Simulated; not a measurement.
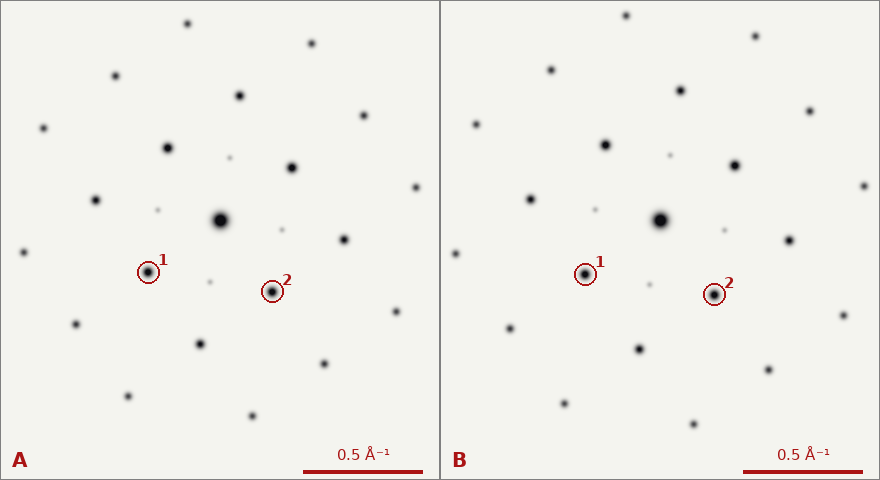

Kinematic electron diffraction patterns (200 kV, B = 0.5 Å², same scale) along [001] of the run's own cell, for the start and the end of one relaxation of BiBr2 with the program, DFT PBE, scalar-relativistic, plane waves, PAW. k mesh 8×8×6. The start is a generated model structure, and the relaxation ends in the nearest stationary point of its symmetry, not necessarily the ground state. Spot 1 is -2 0 0 and spot 2 is 0 -2 0 in both.

Start structure:

```yaml
crystal:
  lattice:
    - [5.11283, 0.00000, 0.00000]
    - [0.00000, 5.11283, 0.00000]
    - [0.00000, 0.00000, 7.36050]
  atoms:
    - { symbol: Bi, position: [0.00000, 0.00000, 0.00000] }
    - { symbol: Bi, position: [0.50000, 0.50000, 0.50000] }
    - { symbol: Br, position: [0.00000, 0.50000, 0.20300] }
    - { symbol: Br, position: [0.00000, 0.50000, 0.70300] }
    - { symbol: Br, position: [0.50000, 0.00000, 0.29700] }
    - { symbol: Br, position: [0.50000, 0.00000, 0.79700] }
```

### Which pattern belongs to the start structure, and which to the relaxed one?

B is the start: its cell gives d(1) = 2.556 Å, d(2) = 2.556 Å and an angle of 90.0°. A is the relaxed structure, with d(1) = 2.663 Å (+4.2 %), d(2) = 2.663 Å (+4.2 %) and 90.0°.

### What did the relaxation do to the structure and the energy?

The volume changed by +24.6 % to 39.94 Å³ an atom; with the mean shift removed, the atoms moved by up to 0.60 Å relative to the cell; the space group stayed P4_2/nmc (No. 137); the free energy fell by 99 meV an atom. Relaxed cell: a = 5.325 Å, b = 5.325 Å, c = 8.451 Å, α = 90.00°, β = 90.00°, γ = 90.00°.

Cost: the PBE cell relaxation behind this (6 atoms in its input) took 7.3 min of wall time on one thread of Intel Xeon Platinum 8259CL (Skylake/Cascade Lake), with a peak memory of 0.74 GiB. Launch command: `dft run input.yaml --threads 1 --pin off --max-ram 2560MiB --backend cpu --events-out ev --progress --plain --runs-dir out`. The host was shared, so the time is rough. The program was a development build.
